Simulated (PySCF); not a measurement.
# CH₆GeOSi: core binding energies at several levels of theory

How much do the core binding energies of CH₆GeOSi (`O=C[SiH2][GeH3]`) depend on the level of theory, and what does each level cost?

The runs use PySCF 2.14.0, with density-fitted response routines of our own; the level of theory stands in each step. All values are computed, except where a source is named. Atoms count from 0, in the outputs and in this text.

### 1 Starting geometry

10 atoms, charge 0, multiplicity 1; geometry from: GFN2-xTB. The atoms were then displaced at random by about 0.01 Å, so the start is not that level's minimum.

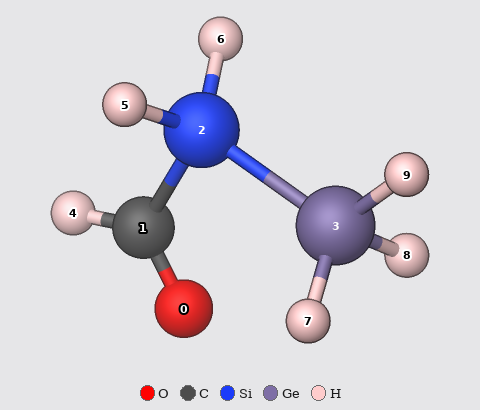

As it starts; oxygen red, carbon dark grey, silicon blue, germanium purple, hydrogen pink, atoms numbered.

### 2 Geometry optimisation at PBE0-D3(BJ)/def2-SVP

The job: settings as JSON, then the geometry in Å.

```
{"job": {"xc": "PBE0", "basis": "def2-SVP", "d3": "d3bj", "grid": 1, "shake": 0.01, "kind": "geom"}, "charge": 0, "multiplicity": 1}
O      1.151030    -1.703950    -0.133190
C      1.627560    -0.588210    -0.201390
Si     0.477130     0.954510    -0.074260
Ge    -1.477860    -0.198900     0.180170
H      2.726960    -0.503500    -0.342500
H      0.678490     1.747120    -1.291190
H      0.981790     1.752670     1.068400
H     -1.834440    -1.079030    -0.976990
H     -1.557010    -1.078000     1.407720
H     -2.723220     0.676350     0.342160
```

Run with:

```
$ OMP_NUM_THREADS=1 python probes_run.py task.json out
```

One launch serves the whole session: the jobs run in the order shown.

What it wrote:

```text
step   0  E = -2482.44343251  max force = 0.028919
step   1  E = -2482.45075790  max force = 0.009904
step   2  E = -2482.45137469  max force = 0.004159
step   3  E = -2482.45151638  max force = 0.001829
step   4  E = -2482.45150708  max force = 0.001983
step   5  E = -2482.45154536  max force = 0.000316
step   6  E = -2482.45154928  max force = 0.000147
optimisation converged
```

It took 29 s on 1 thread of Arm Neoverse V2, shared host; peak memory 0.44 GiB.

Along the way:

```csv
step,energy from step 0 (eV),largest force component (eV/Å)
0,0.0000,1.4871
1,-0.1993,0.5093
2,-0.2161,0.2139
3,-0.2200,0.0941
4,-0.2197,0.1020
5,-0.2208,0.0162
6,-0.2209,0.0076
```

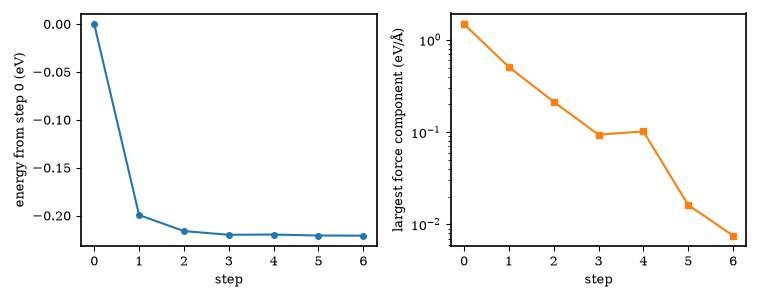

Energy and largest force along the relaxation.

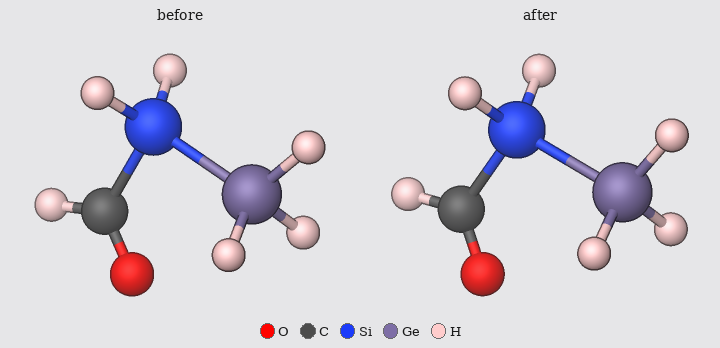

Before and after, at one scale.

Distances of close pairs at the start and the end, largest changes first:

```csv
bond,before (Å),after (Å),change (Å)
Si2–Ge3,2.284,2.378,+0.094
Ge3–H7,1.497,1.537,+0.040
Si2–H5,1.466,1.497,+0.031
Ge3–H8,1.512,1.537,+0.025
Si2–H6,1.482,1.497,+0.015
C1–H4,1.112,1.126,+0.014
C1–Si2,1.929,1.939,+0.010
Ge3–H9,1.531,1.540,+0.010
```

The final coordinates are the input of the step that follows.

```csv
at the end point,value
point group (found at 0.08 Å tolerance),Cs
"rotational constants (GHz, main isotopes)","5.998, 1.830, 1.451"
dipole moment (D),1.87
```

### 3 X-ray photoelectron lines: SCAN, X2C

The job: settings as JSON, then the geometry in Å.

```
{"job": {"kind": "xps"}, "charge": 0, "multiplicity": 1}
O      1.398289    -1.755351    -0.187111
C      1.758428    -0.604974    -0.225115
Si     0.485535     0.848923    -0.064306
Ge    -1.626986    -0.209181     0.205750
H      2.850908    -0.366440    -0.357796
H      0.578686     1.697292    -1.294586
H      0.879500     1.697685     1.104722
H     -1.921111    -1.092924    -1.016547
H     -1.606793    -1.076632     1.474385
H     -2.745985     0.840856     0.339579
```

Method: delta-SCF UKS SCAN, pcX-2 on the ionised atom, pcseg-1 elsewhere, spin-free X2C.

What it wrote:

```text
ground state, core basis on atom 0 (O), 134 functions
  cycle   1  E = -2500.82555849  |g| = 7.71e-01
  cycle   2  E = -2499.97522931  |g| = 2.11e+00
  cycle   3  E = -2500.93292065  |g| = 1.18e-01
  cycle   4  E = -2500.93532833  |g| = 6.09e-02
  cycle   5  E = -2500.93639613  |g| = 1.51e-02
  cycle   6  E = -2500.93645356  |g| = 5.95e-03
  cycle   7  E = -2500.93646375  |g| = 1.55e-03
  cycle   8  E = -2500.93646625  |g| = 2.07e-04
  E(ground) = -2501.10155628 Eh
hole in O 1s of atom 0
  cycle   1  E = -2480.31352826  |g| = 2.22e+00
  cycle   2  E = -2478.93039972  |g| = 2.38e+00
  cycle   3  E = -2480.76095139  |g| = 7.50e-01
  cycle   4  E = -2480.79078821  |g| = 6.71e-01
  cycle   5  E = -2481.11507620  |g| = 2.06e-01
  cycle   6  E = -2481.14694160  |g| = 4.95e-02
  cycle   7  E = -2481.14815730  |g| = 2.96e-02
  cycle   8  E = -2481.14888048  |g| = 6.12e-03
  cycle   9  E = -2481.14891618  |g| = 2.10e-03
  cycle  10  E = -2481.14892111  |g| = 9.13e-04
  cycle  11  E = -2481.14892149  |g| = 4.13e-04
  E(ion) = -2481.31478025 Eh   <S^2> = 0.7685   hole on atom = 1.000   binding energy = 538.426 eV
ground state, core basis on atom 1 (C), 134 functions
  cycle   1  E = -2500.91191421  |g| = 7.87e-02
  cycle   2  E = -2500.90834151  |g| = 1.45e-01
  cycle   3  E = -2500.91227097  |g| = 3.42e-02
  cycle   4  E = -2500.91249965  |g| = 7.35e-03
  cycle   5  E = -2500.91251459  |g| = 8.61e-04
  cycle   6  E = -2500.91251868  |g| = 1.69e-04
  E(ground) = -2501.07951079 Eh
hole in C 1s of atom 1
  cycle   1  E = -2489.57197156  |g| = 1.49e+00
  cycle   2  E = -2487.04892618  |g| = 2.32e+00
  cycle   3  E = -2489.80369403  |g| = 7.22e-01
  cycle   4  E = -2489.95749535  |g| = 6.58e-01
  cycle   5  E = -2490.10555770  |g| = 2.60e-01
  cycle   6  E = -2490.13454364  |g| = 4.80e-02
  cycle   7  E = -2490.13619180  |g| = 1.57e-02
  cycle   8  E = -2490.13666303  |g| = 1.08e-02
  cycle   9  E = -2490.13704101  |g| = 8.15e-03
  cycle  10  E = -2490.13730306  |g| = 5.10e-03
  cycle  11  E = -2490.13731707  |g| = 1.94e-03
  cycle  12  E = -2490.13733449  |g| = 1.02e-03
  cycle  13  E = -2490.13733923  |g| = 7.83e-04
  cycle  14  E = -2490.13734188  |g| = 5.38e-04
  cycle  15  E = -2490.13734251  |g| = 2.14e-04
  E(ion) = -2490.30226204 Eh   <S^2> = 0.8761   hole on atom = 1.000   binding energy = 293.264 eV
ground state, core basis on atom 2 (Si), 145 functions
  cycle   1  E = -2501.00007509  |g| = 2.86e-01
  cycle   2  E = -2500.99974076  |g| = 5.55e-02
  cycle   3  E = -2500.99701777  |g| = 1.26e-01
  cycle   4  E = -2501.00023705  |g| = 1.19e-02
  cycle   5  E = -2501.00025502  |g| = 1.52e-03
  cycle   6  E = -2501.00025780  |g| = 2.21e-04
  E(ground) = -2501.12582811 Eh
hole in Si 1s of atom 2
  cycle   1  E = -2432.06096426  |g| = 4.35e+00
  cycle   2  E = -2431.67832421  |g| = 2.37e+00
  cycle   3  E = -2432.04412034  |g| = 1.39e+00
  cycle   4  E = -2432.92121727  |g| = 7.26e-01
  cycle   5  E = -2433.08748985  |g| = 3.09e-01
  cycle   6  E = -2433.13392710  |g| = 5.63e-02
  cycle   7  E = -2433.13579883  |g| = 2.24e-02
  cycle   8  E = -2433.13611572  |g| = 4.44e-03
  cycle   9  E = -2433.13612750  |g| = 1.15e-03
  cycle  10  E = -2433.13612848  |g| = 4.11e-04
  E(ion) = -2433.26949855 Eh   <S^2> = 0.7527   hole on atom = 1.000   binding energy = 1846.465 eV
hole in Si 2p of atom 2
  cycle   1  E = -2496.71956731  |g| = 1.23e+00
  cycle   2  E = -2496.21991966  |g| = 1.40e+00
  cycle   3  E = -2496.80982137  |g| = 7.30e-01
  cycle   4  E = -2497.03030805  |g| = 2.52e-01
  cycle   5  E = -2497.05155851  |g| = 9.02e-02
  cycle   6  E = -2497.05677903  |g| = 1.81e-02
  cycle   7  E = -2497.05695757  |g| = 6.46e-03
  cycle   8  E = -2497.05698805  |g| = 1.69e-03
  cycle   9  E = -2497.05698936  |g| = 4.63e-04
  E(ion) = -2497.19428144 Eh   <S^2> = 0.7529   hole on atom = 1.002   binding energy = 106.983 eV
  2p3/2 = 106.783 eV   2p1/2 = 107.406 eV
```

Wall time 18 s (1 thread of Arm Neoverse V2, shared host); peak memory 0.5 GiB.

The holes in one table. −ε is the ground-state orbital energy:

```csv
hole,stands for,environment,ΔSCF (eV; 2p as the shell's mean),−ε (eV),⟨S²⟩
O1s on O0,O0,carbonyl oxygen,538.43,517.2,0.768
C1s on C1,C1,carbonyl carbon,293.26 (doubtful),276.2,0.876
Si1s on Si2,Si2,"silicon bonded to C, Ge, 2 H",1846.46,1793.7,0.753
Si2p on Si2,Si2,"silicon bonded to C, Ge, 2 H",106.99,96.6,0.753
```

Doubtful: the ion did not converge, its hole moved, or its ⟨S²⟩ is well above 0.75.

With the spin-orbit splitting: Si2 2p3/2 106.78, 2p1/2 107.41 eV. The table gives each 2p level as the mean over the whole 2p shell (two parts 2p3/2, one part 2p1/2), which differs a little from the single hole in the log.

### 4 Core-electron binding energies: B3LYP, X2C

The job, as its differences from that of step 3:

```diff
@@ -1,2 +1,2 @@
-{"job": {"kind": "xps"}, "charge": 0, "multiplicity": 1}
+{"job": {"kind": "xps", "xc": "B3LYP"}, "charge": 0, "multiplicity": 1}
 O      1.398289    -1.755351    -0.187111
```

Method: delta-SCF UKS B3LYP, pcX-2 on the ionised atom, pcseg-1 elsewhere, spin-free X2C.

What it wrote:

```text
ground state, core basis on atom 0 (O), 134 functions
  cycle   1  E = -2500.97793110  |g| = 7.95e-01
  cycle   2  E = -2500.34506502  |g| = 1.92e+00
  cycle   3  E = -2501.09796372  |g| = 6.15e-02
  cycle   4  E = -2501.09866309  |g| = 3.83e-02
  cycle   5  E = -2501.09903784  |g| = 9.74e-03
  cycle   6  E = -2501.09906067  |g| = 2.44e-03
  cycle   7  E = -2501.09906305  |g| = 7.44e-04
  cycle   8  E = -2501.09906525  |g| = 1.08e-04
  E(ground) = -2501.10254374 Eh
hole in O 1s of atom 0
  cycle   1  E = -2480.48795104  |g| = 2.23e+00
  cycle   2  E = -2479.22628379  |g| = 2.37e+00
  cycle   3  E = -2481.00874882  |g| = 6.84e-01
  cycle   4  E = -2481.26384714  |g| = 3.43e-01
  cycle   5  E = -2481.31186973  |g| = 1.05e-01
  cycle   6  E = -2481.31694192  |g| = 2.25e-02
  cycle   7  E = -2481.31730092  |g| = 3.80e-03
  cycle   8  E = -2481.31731070  |g| = 9.25e-04
  cycle   9  E = -2481.31731141  |g| = 2.80e-04
  E(ion) = -2481.32091748 Eh   <S^2> = 0.7598   hole on atom = 1.000   binding energy = 538.285 eV
ground state, core basis on atom 1 (C), 134 functions
  cycle   1  E = -2501.07498978  |g| = 6.54e-02
  cycle   2  E = -2501.07294383  |g| = 1.16e-01
  cycle   3  E = -2501.07543122  |g| = 1.71e-02
  cycle   4  E = -2501.07548671  |g| = 3.70e-03
  cycle   5  E = -2501.07548890  |g| = 2.04e-04
  E(ground) = -2501.07901599 Eh
hole in C 1s of atom 1
  cycle   1  E = -2489.73897689  |g| = 1.50e+00
  cycle   2  E = -2487.41548027  |g| = 2.26e+00
  cycle   3  E = -2490.02138545  |g| = 6.61e-01
  cycle   4  E = -2490.18419536  |g| = 5.31e-01
  cycle   5  E = -2490.27886094  |g| = 1.88e-01
  cycle   6  E = -2490.29276884  |g| = 2.79e-02
  cycle   7  E = -2490.29324570  |g| = 7.17e-03
  cycle   8  E = -2490.29333886  |g| = 3.71e-03
  cycle   9  E = -2490.29339406  |g| = 2.34e-03
  cycle  10  E = -2490.29342341  |g| = 1.09e-03
  cycle  11  E = -2490.29342512  |g| = 2.01e-04
  E(ion) = -2490.29706881 Eh   <S^2> = 0.7863   hole on atom = 1.000   binding energy = 293.392 eV
ground state, core basis on atom 2 (Si), 145 functions
  cycle   1  E = -2501.13572605  |g| = 1.63e-01
  cycle   2  E = -2501.13576971  |g| = 3.46e-02
  cycle   3  E = -2501.13573213  |g| = 3.03e-02
  cycle   4  E = -2501.13585633  |g| = 1.55e-02
  cycle   5  E = -2501.13590151  |g| = 1.57e-03
  cycle   6  E = -2501.13590196  |g| = 1.58e-04
  E(ground) = -2501.13959331 Eh
hole in Si 1s of atom 2
  cycle   1  E = -2432.23461767  |g| = 4.39e+00
  cycle   2  E = -2432.25964177  |g| = 2.18e+00
  cycle   3  E = -2432.74683529  |g| = 1.07e+00
  cycle   4  E = -2433.15664855  |g| = 6.61e-01
  cycle   5  E = -2433.31026310  |g| = 1.96e-01
  cycle   6  E = -2433.32927146  |g| = 3.06e-02
  cycle   7  E = -2433.32976412  |g| = 1.22e-02
  cycle   8  E = -2433.32985461  |g| = 1.34e-03
  cycle   9  E = -2433.32985438  |g| = 3.39e-04
  E(ion) = -2433.33352672 Eh   <S^2> = 0.7521   hole on atom = 1.000   binding energy = 1845.097 eV
hole in Si 2p of atom 2
  cycle   1  E = -2496.86219528  |g| = 1.23e+00
  cycle   2  E = -2496.65805406  |g| = 1.19e+00
  cycle   3  E = -2497.09012480  |g| = 5.13e-01
  cycle   4  E = -2497.19112397  |g| = 1.90e-01
  cycle   5  E = -2497.20361618  |g| = 5.27e-02
  cycle   6  E = -2497.20528988  |g| = 1.08e-02
  cycle   7  E = -2497.20535397  |g| = 1.66e-03
  cycle   8  E = -2497.20535566  |g| = 5.00e-04
  E(ion) = -2497.20897674 Eh   <S^2> = 0.7534   hole on atom = 1.002   binding energy = 106.958 eV
  2p3/2 = 106.743 eV   2p1/2 = 107.361 eV
```

Run time: 24 s. Hardware: 1 thread of Arm Neoverse V2, shared host; peak memory 0.58 GiB.

The holes in one table. −ε is the ground-state orbital energy:

```csv
hole,stands for,environment,ΔSCF (eV; 2p as the shell's mean),−ε (eV),⟨S²⟩
O1s on O0,O0,carbonyl oxygen,538.29,521.5,0.760
C1s on C1,C1,carbonyl carbon,293.39,279.6,0.786
Si1s on Si2,Si2,"silicon bonded to C, Ge, 2 H",1845.10,1803.3,0.752
Si2p on Si2,Si2,"silicon bonded to C, Ge, 2 H",106.95,99.2,0.753
```

With the spin-orbit splitting: Si2 2p3/2 106.74, 2p1/2 107.36 eV. The table gives each 2p level as the mean over the whole 2p shell (two parts 2p3/2, one part 2p1/2), which differs a little from the single hole in the log.

(Part 1 of 3 ends here.)
